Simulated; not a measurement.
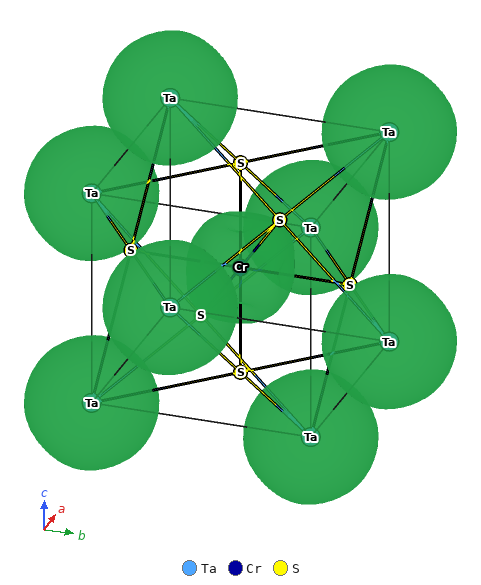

*TaCrS3. Isosurface of the spin density at +0.08 e/Å³ (green), seen at an oblique angle. Sticks mark near contacts.*

Space group Pm-3m; started from the cubic perovskite_221 prototype, which need not be the ambient phase; spin-polarised.

Method: DFT PBE, scalar-relativistic, plane waves, PAW.

Core electrons are frozen (PAW), and the valence fields are smoothed inside the atomic spheres.

Describe the spin distribution.

The largest spin moments sit on Ta: +1.8 μB; Cr: +2.3 μB in one cell of 5 atoms, with smaller moments on other sites: S (up to −0.09 μB): parallel main moments (a ferromagnetic arrangement) in this solution. The cell of the calculation (5 atoms) carries 4.6 μB of net spin moment.

Time and hardware: the PBE cell relaxation behind this (5 atoms in its input) took 74 s of wall time on one thread of Arm Neoverse V2, with a peak memory of 0.49 GiB. The host was shared with other jobs. The program was a development build.
